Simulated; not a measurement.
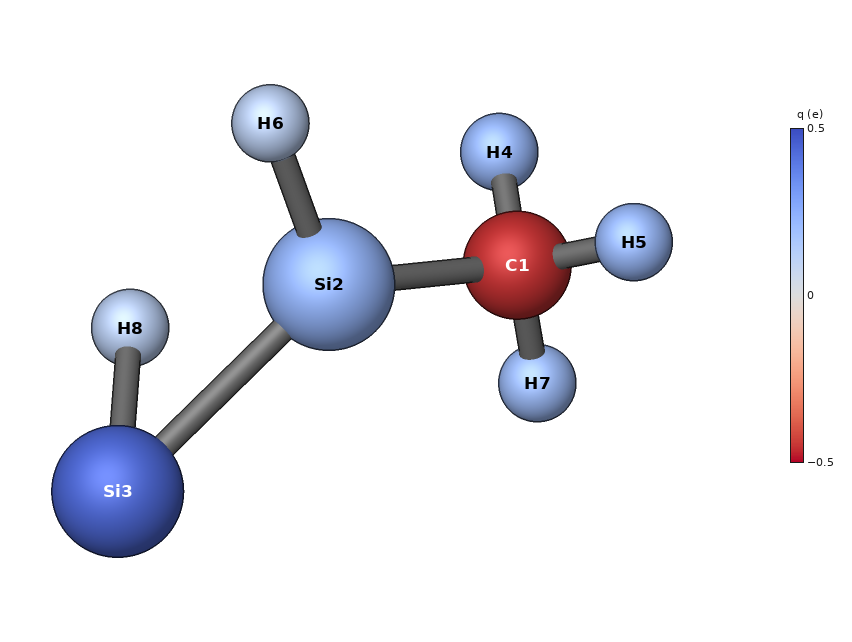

Atoms are coloured by their Mulliken charges. The species has charge +1 and is a spin singlet. The computed structure is the end point of a PBE0-D4/def2-TZVP optimisation. No frequency run is at hand to confirm it as a minimum. Method: RKS PBE0-D4/def2-TZVP.

Give the Mulliken charges atom by atom.

```csv
atom,value (e)
C1,−0.45
Si2,0.22
Si3,0.43
H4,0.20
H5,0.20
H6,0.10
H7,0.19
H8,0.11
```

Mulliken values depend strongly on the basis set and can even reverse the polarity of a bond.

The PBE0-D4/def2-TZVP run behind this (8 atoms in its input) needed 17 s of wall time on 2 threads of Arm Neoverse V1. The host was shared, so the time is rough. The program was a development build.
